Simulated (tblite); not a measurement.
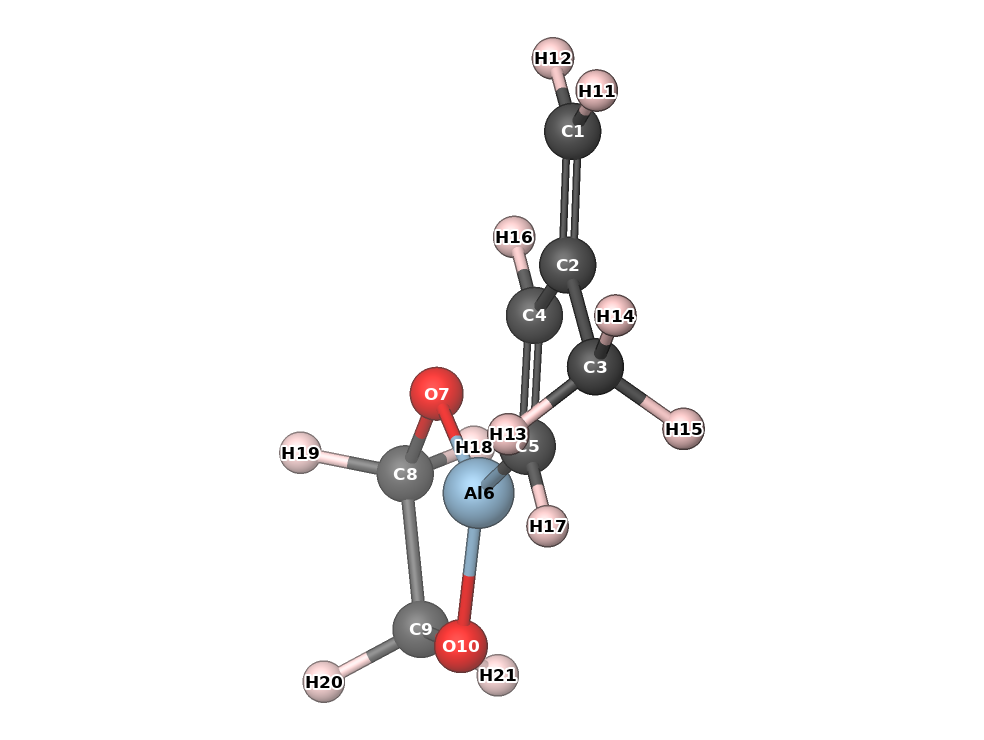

C9 lies behind O10. The molecule seen a little off the O10–C9 bond, O10 in front. Distant atoms are faded towards the background colour. The geometry was computed by an optimisation with GFN2-xTB. A GFN2-xTB frequency run at this geometry shows a minimum.

Question: What is the torsion angle Al6–O10–C9–C8? The sign is positive where the front bond must turn clockwise to cover the back bond.

Answer: 0°, synperiplanar (eclipsed).

Cost: the GFN2-xTB harmonic vibrations run behind this (21 atoms in its input) needed 1.1 s on one thread of Arm Neoverse V1, with a peak memory of 0.18 GiB. The host was shared with other jobs, which can slow a run.
